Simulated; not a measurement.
## Molecular dynamics, with input and output: BN2H7O (part 1 of 3)

The run: molecular dynamics of BN2H7O. Method and program: RKS B3LYP/6-31G*.

It belongs to a series of runs on one base structure; here: dynamics from the highest image of the converged band. Figures and captions count atoms from 1; the log counts them from 0 in places.

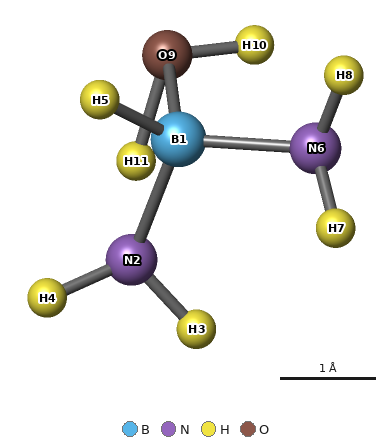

Figure 1. The input geometry (ball-and-stick view, seen at a tilt; atoms are numbered from 1 in the order of the input).

## Summary

```tsv
quantity	value
outcome	finished
mean temperature over the second half	761 K
trajectory	200 steps, 100 fs
ensemble	nve
temperature in the input	100.0 K
time step	0.5 fs
potential energy (last step)	−5819.1814 eV
mean-field energy (last step)	−5819.1814 eV
largest force (length of the vector) (last step)	2.922 eV/Å
hardware	1 thread of AMD EPYC (Zen 5), 32 GiB of memory available, shared host
wall time	4.7 min
peak memory	0.18 GiB
```

## Notes

So short a trajectory is not equilibrated.

## The input
```yaml
crystal:
  periodic: [false, false, false]
  atoms:
    - { symbol: B, position_ang: [-0.189376, 0.361116, 0.145818] }
    - { symbol: "N", position_ang: [-0.16346, 0.046077, 1.694665] }
    - { symbol: H, position_ang: [-0.98825, -0.409178, 2.080281] }
    - { symbol: H, position_ang: [0.680645, -0.368436, 2.078357] }
    - { symbol: H, position_ang: [0.882141, 0.175884, -0.378986] }
    - { symbol: "N", position_ang: [-1.482496, -0.048923, -0.483801] }
    - { symbol: H, position_ang: [-1.694986, -1.030962, -0.320795] }
    - { symbol: H, position_ang: [-1.466667, 0.065228, -1.495304] }
    - { symbol: O, position_ang: [-0.284144, 1.960135, 0.473644] }
    - { symbol: H, position_ang: [-1.217654, 2.185278, 0.301036] }
    - { symbol: H, position_ang: [-0.248456, 1.380782, 1.523887] }
basis:
  gaussian: { orbitals: "6-31G*" }
hamiltonian:
  xc: b3lyp
md:
  timestep: 0.5
  n_steps: 200
  ensemble: nve
  temperature: 100.0
  initial_velocities: maxwell_boltzmann
  seed: 4374
```

Command:
```bash
dft run input.yaml --threads 1 --pin off --max-ram 2048MiB --backend cpu --events-out ev --progress --plain --runs-dir out
```

## What the program printed
```
Engine: dft, x86_64-unknown-linux-gnu
Functional definition: B3LYP
  parameter a0 = 0.2
  parameter ax = 0.72
  parameter ac = 0.81
  exchange = (1 - a0 - ax)*slater_x + ax*b88_x + a0*exact_x
  correlation = (1 - ac)*vwn_rpa_c + ac*lyp_c
862 factors; integrals over basis functions are off by at most 7.2e-4 eV
mean field evaluation 1: about -5807.8342 eV, gradient 7.5e1 eV
mean field evaluation 2: about -5798.6585 eV, gradient 9.9e1 eV
mean field evaluation 4: about -5818.2781 eV, gradient 3.1e0 eV
mean field evaluation 8: about -5818.3095 eV, gradient 3.8e-2 eV
mean field -5818.30947467 eV, -213.8189294024 hartree, gradient 4.0e-5 eV, S^2 0.000000; 0 other end points of the search recorded, 0 dependent functions left out
the calculation of the forces begins
reference -5818.30966329 eV, -213.8189363341 hartree; 17, 17 occupied and 57, 57 virtual orbitals, 862 factors
md step     0: t =     0.00 fs  T =   100.0 K  F+E_penalty+E_count = -5818.30947467 eV  E_kin = 0.116334 eV  conserved = -5818.19314067 eV  (24 SCF iters)
these checks for a lower state are left out or cut short: starts, cluster_reference, orbital_swaps, neighbouring_geometries, increment
862 factors; integrals over basis functions are off by at most 7.1e-4 eV
mean field evaluation 16: about -5818.2943 eV, gradient 1.3e-3 eV
mean field -5818.30714314 eV, -213.8188437203 hartree, gradient 6.7e-5 eV, S^2 0.000000; 0 other end points of the search recorded, 0 dependent functions left out
the calculation of the forces begins
reference -5818.30733181 eV, -213.8188506536 hartree; 17, 17 occupied and 57, 57 virtual orbitals, 862 factors
md step     1: t =     0.50 fs  T =    98.0 K  F+E_penalty+E_count = -5818.30714314 eV  E_kin = 0.114044 eV  conserved = -5818.19309875 eV  (26 SCF iters)
[... from here on the SCF iterations and repeated set-up lines of each step are left out, up to the last step ...]
md step     2: t =     1.00 fs  T =    92.2 K  F+E_penalty+E_count = -5818.30023327 eV  E_kin = 0.107258 eV  conserved = -5818.19297516 eV  (25 SCF iters)
md step     3: t =     1.50 fs  T =    84.1 K  F+E_penalty+E_count = -5818.29068153 eV  E_kin = 0.097863 eV  conserved = -5818.19281902 eV  (25 SCF iters)
md step     4: t =     2.00 fs  T =    75.8 K  F+E_penalty+E_count = -5818.28092349 eV  E_kin = 0.088230 eV  conserved = -5818.19269343 eV  (23 SCF iters)
md step     5: t =     2.50 fs  T =    69.0 K  F+E_penalty+E_count = -5818.27292276 eV  E_kin = 0.080279 eV  conserved = -5818.19264336 eV  (22 SCF iters)
md step     6: t =     3.00 fs  T =    64.3 K  F+E_penalty+E_count = -5818.26748325 eV  E_kin = 0.074812 eV  conserved = -5818.19267168 eV  (23 SCF iters)
md step     7: t =     3.50 fs  T =    61.4 K  F+E_penalty+E_count = -5818.26419728 eV  E_kin = 0.071456 eV  conserved = -5818.19274151 eV  (23 SCF iters)
md step     8: t =     4.00 fs  T =    59.5 K  F+E_penalty+E_count = -5818.26200396 eV  E_kin = 0.069204 eV  conserved = -5818.19280020 eV  (26 SCF iters)
md step     9: t =     4.50 fs  T =    57.8 K  F+E_penalty+E_count = -5818.25999705 eV  E_kin = 0.067189 eV  conserved = -5818.19280822 eV  (25 SCF iters)
md step    10: t =     5.00 fs  T =    56.1 K  F+E_penalty+E_count = -5818.25804164 eV  E_kin = 0.065286 eV  conserved = -5818.19275612 eV  (25 SCF iters)
md step    11: t =     5.50 fs  T =    55.2 K  F+E_penalty+E_count = -5818.25693438 eV  E_kin = 0.064271 eV  conserved = -5818.19266349 eV  (26 SCF iters)
md step    12: t =     6.00 fs  T =    56.3 K  F+E_penalty+E_count = -5818.25810909 eV  E_kin = 0.065543 eV  conserved = -5818.19256636 eV  (25 SCF iters)
md step    13: t =     6.50 fs  T =    60.7 K  F+E_penalty+E_count = -5818.26307684 eV  E_kin = 0.070576 eV  conserved = -5818.19250106 eV  (25 SCF iters)
md step    14: t =     7.00 fs  T =    69.1 K  F+E_penalty+E_count = -5818.27285525 eV  E_kin = 0.080365 eV  conserved = -5818.19249066 eV  (25 SCF iters)
md step    15: t =     7.50 fs  T =    81.7 K  F+E_penalty+E_count = -5818.28760766 eV  E_kin = 0.095072 eV  conserved = -5818.19253566 eV  (25 SCF iters)
md step    16: t =     8.00 fs  T =    98.0 K  F+E_penalty+E_count = -5818.30663372 eV  E_kin = 0.114020 eV  conserved = -5818.19261367 eV  (25 SCF iters)
md step    17: t =     8.50 fs  T =   116.9 K  F+E_penalty+E_count = -5818.32873131 eV  E_kin = 0.136046 eV  conserved = -5818.19268494 eV  (26 SCF iters)
md step    18: t =     9.00 fs  T =   137.6 K  F+E_penalty+E_count = -5818.35282695 eV  E_kin = 0.160119 eV  conserved = -5818.19270766 eV  (25 SCF iters)
md step    19: t =     9.50 fs  T =   159.9 K  F+E_penalty+E_count = -5818.37863514 eV  E_kin = 0.185977 eV  conserved = -5818.19265803 eV  (25 SCF iters)
md step    20: t =    10.00 fs  T =   184.4 K  F+E_penalty+E_count = -5818.40703050 eV  E_kin = 0.214481 eV  conserved = -5818.19254925 eV  (25 SCF iters)
md step    21: t =    10.50 fs  T =   212.7 K  F+E_penalty+E_count = -5818.43984918 eV  E_kin = 0.247411 eV  conserved = -5818.19243798 eV  (26 SCF iters)
md step    22: t =    11.00 fs  T =   246.4 K  F+E_penalty+E_count = -5818.47903572 eV  E_kin = 0.286626 eV  conserved = -5818.19240968 eV  (25 SCF iters)
md step    23: t =    11.50 fs  T =   286.1 K  F+E_penalty+E_count = -5818.52536983 eV  E_kin = 0.332825 eV  conserved = -5818.19254438 eV  (25 SCF iters)
md step    24: t =    12.00 fs  T =   330.4 K  F+E_penalty+E_count = -5818.57729371 eV  E_kin = 0.384418 eV  conserved = -5818.19287607 eV  (24 SCF iters)
md step    25: t =    12.50 fs  T =   375.7 K  F+E_penalty+E_count = -5818.63045211 eV  E_kin = 0.437093 eV  conserved = -5818.19335914 eV  (25 SCF iters)
md step    26: t =    13.00 fs  T =   416.6 K  F+E_penalty+E_count = -5818.67844556 eV  E_kin = 0.484598 eV  conserved = -5818.19384720 eV  (25 SCF iters)
md step    27: t =    13.50 fs  T =   447.8 K  F+E_penalty+E_count = -5818.71503535 eV  E_kin = 0.520922 eV  conserved = -5818.19411323 eV  (26 SCF iters)
md step    28: t =    14.00 fs  T =   467.2 K  F+E_penalty+E_count = -5818.73742564 eV  E_kin = 0.543479 eV  conserved = -5818.19394700 eV  (25 SCF iters)
md step    29: t =    14.50 fs  T =   477.7 K  F+E_penalty+E_count = -5818.74909168 eV  E_kin = 0.555745 eV  conserved = -5818.19334666 eV  (25 SCF iters)
md step    30: t =    15.00 fs  T =   487.2 K  F+E_penalty+E_count = -5818.75945140 eV  E_kin = 0.566785 eV  conserved = -5818.19266597 eV  (25 SCF iters)
md step    31: t =    15.50 fs  T =   503.9 K  F+E_penalty+E_count = -5818.77861704 eV  E_kin = 0.586182 eV  conserved = -5818.19243490 eV  (25 SCF iters)
md step    32: t =    16.00 fs  T =   530.4 K  F+E_penalty+E_count = -5818.80997550 eV  E_kin = 0.617092 eV  conserved = -5818.19288318 eV  (24 SCF iters)
md step    33: t =    16.50 fs  T =   561.6 K  F+E_penalty+E_count = -5818.84708341 eV  E_kin = 0.653379 eV  conserved = -5818.19370394 eV  (24 SCF iters)
md step    34: t =    17.00 fs  T =   587.7 K  F+E_penalty+E_count = -5818.87802017 eV  E_kin = 0.683658 eV  conserved = -5818.19436211 eV  (25 SCF iters)
md step    35: t =    17.50 fs  T =   600.4 K  F+E_penalty+E_count = -5818.89306611 eV  E_kin = 0.698527 eV  conserved = -5818.19453897 eV  (24 SCF iters)
md step    36: t =    18.00 fs  T =   597.7 K  F+E_penalty+E_count = -5818.88953082 eV  E_kin = 0.695278 eV  conserved = -5818.19425282 eV  (24 SCF iters)
md step    37: t =    18.50 fs  T =   582.9 K  F+E_penalty+E_count = -5818.87176135 eV  E_kin = 0.678058 eV  conserved = -5818.19370371 eV  (24 SCF iters)
md step    38: t =    19.00 fs  T =   563.2 K  F+E_penalty+E_count = -5818.84830124 eV  E_kin = 0.655196 eV  conserved = -5818.19310480 eV  (25 SCF iters)
md step    39: t =    19.50 fs  T =   546.7 K  F+E_penalty+E_count = -5818.82862093 eV  E_kin = 0.636005 eV  conserved = -5818.19261601 eV  (23 SCF iters)
md step    40: t =    20.00 fs  T =   540.0 K  F+E_penalty+E_count = -5818.82053819 eV  E_kin = 0.628197 eV  conserved = -5818.19234131 eV  (27 SCF iters)
md step    41: t =    20.50 fs  T =   546.8 K  F+E_penalty+E_count = -5818.82849361 eV  E_kin = 0.636156 eV  conserved = -5818.19233762 eV  (24 SCF iters)
md step    42: t =    21.00 fs  T =   567.3 K  F+E_penalty+E_count = -5818.85260802 eV  E_kin = 0.659990 eV  conserved = -5818.19261822 eV  (24 SCF iters)
md step    43: t =    21.50 fs  T =   597.7 K  F+E_penalty+E_count = -5818.88849558 eV  E_kin = 0.695345 eV  conserved = -5818.19315085 eV  (24 SCF iters)
md step    44: t =    22.00 fs  T =   631.0 K  F+E_penalty+E_count = -5818.92787217 eV  E_kin = 0.734024 eV  conserved = -5818.19384813 eV  (24 SCF iters)
md step    45: t =    22.50 fs  T =   658.1 K  F+E_penalty+E_count = -5818.96010921 eV  E_kin = 0.765566 eV  conserved = -5818.19454353 eV  (24 SCF iters)
md step    46: t =    23.00 fs  T =   670.5 K  F+E_penalty+E_count = -5818.97504252 eV  E_kin = 0.780071 eV  conserved = -5818.19497124 eV  (24 SCF iters)
md step    47: t =    23.50 fs  T =   663.9 K  F+E_penalty+E_count = -5818.96717803 eV  E_kin = 0.772357 eV  conserved = -5818.19482081 eV  (24 SCF iters)
md step    48: t =    24.00 fs  T =   641.5 K  F+E_penalty+E_count = -5818.94021558 eV  E_kin = 0.746260 eV  conserved = -5818.19395599 eV  (24 SCF iters)
md step    49: t =    24.50 fs  T =   615.3 K  F+E_penalty+E_count = -5818.90851144 eV  E_kin = 0.715791 eV  conserved = -5818.19272081 eV  (25 SCF iters)
md step    50: t =    25.00 fs  T =   601.2 K  F+E_penalty+E_count = -5818.89134392 eV  E_kin = 0.699422 eV  conserved = -5818.19192227 eV  (24 SCF iters)
md step    51: t =    25.50 fs  T =   609.2 K  F+E_penalty+E_count = -5818.90086719 eV  E_kin = 0.708674 eV  conserved = -5818.19219272 eV  (24 SCF iters)
md step    52: t =    26.00 fs  T =   635.8 K  F+E_penalty+E_count = -5818.93303325 eV  E_kin = 0.739709 eV  conserved = -5818.19332440 eV  (25 SCF iters)
md step    53: t =    26.50 fs  T =   667.2 K  F+E_penalty+E_count = -5818.97060448 eV  E_kin = 0.776127 eV  conserved = -5818.19447728 eV  (24 SCF iters)
md step    54: t =    27.00 fs  T =   688.0 K  F+E_penalty+E_count = -5818.99540325 eV  E_kin = 0.800427 eV  conserved = -5818.19497602 eV  (24 SCF iters)
md step    55: t =    27.50 fs  T =   691.1 K  F+E_penalty+E_count = -5818.99866386 eV  E_kin = 0.803944 eV  conserved = -5818.19471942 eV  (25 SCF iters)
md step    56: t =    28.00 fs  T =   678.4 K  F+E_penalty+E_count = -5818.98318664 eV  E_kin = 0.789187 eV  conserved = -5818.19400003 eV  (25 SCF iters)
md step    57: t =    28.50 fs  T =   658.6 K  F+E_penalty+E_count = -5818.95932635 eV  E_kin = 0.766143 eV  conserved = -5818.19318368 eV  (24 SCF iters)
md step    58: t =    29.00 fs  T =   642.0 K  F+E_penalty+E_count = -5818.93942074 eV  E_kin = 0.746881 eV  conserved = -5818.19253942 eV  (24 SCF iters)
md step    59: t =    29.50 fs  T =   637.2 K  F+E_penalty+E_count = -5818.93343765 eV  E_kin = 0.741227 eV  conserved = -5818.19221051 eV  (25 SCF iters)
md step    60: t =    30.00 fs  T =   648.4 K  F+E_penalty+E_count = -5818.94651669 eV  E_kin = 0.754274 eV  conserved = -5818.19224267 eV  (25 SCF iters)
md step    61: t =    30.50 fs  T =   675.2 K  F+E_penalty+E_count = -5818.97810012 eV  E_kin = 0.785481 eV  conserved = -5818.19261944 eV  (24 SCF iters)
md step    62: t =    31.00 fs  T =   712.5 K  F+E_penalty+E_count = -5819.02215815 eV  E_kin = 0.828875 eV  conserved = -5818.19328265 eV  (24 SCF iters)
md step    63: t =    31.50 fs  T =   751.4 K  F+E_penalty+E_count = -5819.06821260 eV  E_kin = 0.874090 eV  conserved = -5818.19412240 eV  (24 SCF iters)
md step    64: t =    32.00 fs  T =   780.8 K  F+E_penalty+E_count = -5819.10329249 eV  E_kin = 0.908357 eV  conserved = -5818.19493595 eV  (24 SCF iters)
md step    65: t =    32.50 fs  T =   790.8 K  F+E_penalty+E_count = -5819.11535558 eV  E_kin = 0.919960 eV  conserved = -5818.19539509 eV  (24 SCF iters)
md step    66: t =    33.00 fs  T =   776.5 K  F+E_penalty+E_count = -5819.09843841 eV  E_kin = 0.903308 eV  conserved = -5818.19513056 eV  (24 SCF iters)
md step    67: t =    33.50 fs  T =   742.6 K  F+E_penalty+E_count = -5819.05794594 eV  E_kin = 0.863907 eV  conserved = -5818.19403876 eV  (24 SCF iters)
md step    68: t =    34.00 fs  T =   703.8 K  F+E_penalty+E_count = -5819.01145784 eV  E_kin = 0.818816 eV  conserved = -5818.19264182 eV  (24 SCF iters)
md step    69: t =    34.50 fs  T =   677.7 K  F+E_penalty+E_count = -5818.98034887 eV  E_kin = 0.788424 eV  conserved = -5818.19192531 eV  (24 SCF iters)
md step    70: t =    35.00 fs  T =   673.0 K  F+E_penalty+E_count = -5818.97531756 eV  E_kin = 0.782874 eV  conserved = -5818.19244362 eV  (24 SCF iters)
md step    71: t =    35.50 fs  T =   683.2 K  F+E_penalty+E_count = -5818.98850907 eV  E_kin = 0.794809 eV  conserved = -5818.19369972 eV  (24 SCF iters)
md step    72: t =    36.00 fs  T =   692.8 K  F+E_penalty+E_count = -5819.00063431 eV  E_kin = 0.805938 eV  conserved = -5818.19469634 eV  (24 SCF iters)
md step    73: t =    36.50 fs  T =   688.3 K  F+E_penalty+E_count = -5818.99558834 eV  E_kin = 0.800720 eV  conserved = -5818.19486851 eV  (25 SCF iters)
md step    74: t =    37.00 fs  T =   666.3 K  F+E_penalty+E_count = -5818.96939379 eV  E_kin = 0.775079 eV  conserved = -5818.19431481 eV  (24 SCF iters)
md step    75: t =    37.50 fs  T =   632.7 K  F+E_penalty+E_count = -5818.92943885 eV  E_kin = 0.735993 eV  conserved = -5818.19344563 eV  (24 SCF iters)
md step    76: t =    38.00 fs  T =   598.2 K  F+E_penalty+E_count = -5818.88856569 eV  E_kin = 0.695928 eV  conserved = -5818.19263817 eV  (24 SCF iters)
md step    77: t =    38.50 fs  T =   573.4 K  F+E_penalty+E_count = -5818.85917985 eV  E_kin = 0.667069 eV  conserved = -5818.19211077 eV  (24 SCF iters)
md step    78: t =    39.00 fs  T =   565.3 K  F+E_penalty+E_count = -5818.84959245 eV  E_kin = 0.657655 eV  conserved = -5818.19193790 eV  (24 SCF iters)
md step    79: t =    39.50 fs  T =   576.4 K  F+E_penalty+E_count = -5818.86260986 eV  E_kin = 0.670504 eV  conserved = -5818.19210556 eV  (25 SCF iters)
md step    80: t =    40.00 fs  T =   604.3 K  F+E_penalty+E_count = -5818.89561626 eV  E_kin = 0.703056 eV  conserved = -5818.19256065 eV  (25 SCF iters)
md step    81: t =    40.50 fs  T =   643.1 K  F+E_penalty+E_count = -5818.94142086 eV  E_kin = 0.748192 eV  conserved = -5818.19322921 eV  (24 SCF iters)
md step    82: t =    41.00 fs  T =   683.9 K  F+E_penalty+E_count = -5818.98958029 eV  E_kin = 0.795588 eV  conserved = -5818.19399235 eV  (25 SCF iters)
md step    83: t =    41.50 fs  T =   716.8 K  F+E_penalty+E_count = -5819.02851112 eV  E_kin = 0.833875 eV  conserved = -5818.19463630 eV  (25 SCF iters)
md step    84: t =    42.00 fs  T =   734.2 K  F+E_penalty+E_count = -5819.04901232 eV  E_kin = 0.854167 eV  conserved = -5818.19484525 eV  (24 SCF iters)
md step    85: t =    42.50 fs  T =   734.7 K  F+E_penalty+E_count = -5819.04904238 eV  E_kin = 0.854687 eV  conserved = -5818.19435493 eV  (24 SCF iters)
md step    86: t =    43.00 fs  T =   725.4 K  F+E_penalty+E_count = -5819.03723076 eV  E_kin = 0.843944 eV  conserved = -5818.19328717 eV  (24 SCF iters)
md step    87: t =    43.50 fs  T =   720.4 K  F+E_penalty+E_count = -5819.03035811 eV  E_kin = 0.838018 eV  conserved = -5818.19234037 eV  (24 SCF iters)
md step    88: t =    44.00 fs  T =   731.0 K  F+E_penalty+E_count = -5819.04270684 eV  E_kin = 0.850370 eV  conserved = -5818.19233724 eV  (24 SCF iters)
md step    89: t =    44.50 fs  T =   757.1 K  F+E_penalty+E_count = -5819.07420164 eV  E_kin = 0.880822 eV  conserved = -5818.19338010 eV  (24 SCF iters)
md step    90: t =    45.00 fs  T =   785.9 K  F+E_penalty+E_count = -5819.10902491 eV  E_kin = 0.914323 eV  conserved = -5818.19470207 eV  (24 SCF iters)
md step    91: t =    45.50 fs  T =   800.5 K  F+E_penalty+E_count = -5819.12667596 eV  E_kin = 0.931228 eV  conserved = -5818.19544766 eV  (24 SCF iters)
md step    92: t =    46.00 fs  T =   790.3 K  F+E_penalty+E_count = -5819.11475007 eV  E_kin = 0.919412 eV  conserved = -5818.19533784 eV  (24 SCF iters)
md step    93: t =    46.50 fs  T =   755.7 K  F+E_penalty+E_count = -5819.07371920 eV  E_kin = 0.879094 eV  conserved = -5818.19462556 eV  (24 SCF iters)
md step    94: t =    47.00 fs  T =   704.8 K  F+E_penalty+E_count = -5819.01368511 eV  E_kin = 0.819965 eV  conserved = -5818.19372049 eV  (24 SCF iters)
md step    95: t =    47.50 fs  T =   649.3 K  F+E_penalty+E_count = -5818.94829984 eV  E_kin = 0.755369 eV  conserved = -5818.19293091 eV  (24 SCF iters)
md step    96: t =    48.00 fs  T =   599.5 K  F+E_penalty+E_count = -5818.88987264 eV  E_kin = 0.697471 eV  conserved = -5818.19240138 eV  (25 SCF iters)
md step    97: t =    48.50 fs  T =   562.8 K  F+E_penalty+E_count = -5818.84686176 eV  E_kin = 0.654703 eV  conserved = -5818.19215829 eV  (25 SCF iters)
md step    98: t =    49.00 fs  T =   542.4 K  F+E_penalty+E_count = -5818.82322919 eV  E_kin = 0.631051 eV  conserved = -5818.19217828 eV  (24 SCF iters)
md step    99: t =    49.50 fs  T =   538.3 K  F+E_penalty+E_count = -5818.81868889 eV  E_kin = 0.626257 eV  conserved = -5818.19243175 eV  (25 SCF iters)
md step   100: t =    50.00 fs  T =   547.0 K  F+E_penalty+E_count = -5818.82919421 eV  E_kin = 0.636310 eV  conserved = -5818.19288380 eV  (25 SCF iters)
md step   101: t =    50.50 fs  T =   562.3 K  F+E_penalty+E_count = -5818.84762344 eV  E_kin = 0.654164 eV  conserved = -5818.19345935 eV  (24 SCF iters)
md step   102: t =    51.00 fs  T =   576.9 K  F+E_penalty+E_count = -5818.86514898 eV  E_kin = 0.671151 eV  conserved = -5818.19399841 eV  (25 SCF iters)
md step   103: t =    51.50 fs  T =   584.2 K  F+E_penalty+E_count = -5818.87387121 eV  E_kin = 0.679618 eV  conserved = -5818.19425321 eV  (25 SCF iters)
md step   104: t =    52.00 fs  T =   581.6 K  F+E_penalty+E_count = -5818.87059659 eV  E_kin = 0.676599 eV  conserved = -5818.19399711 eV  (24 SCF iters)
```
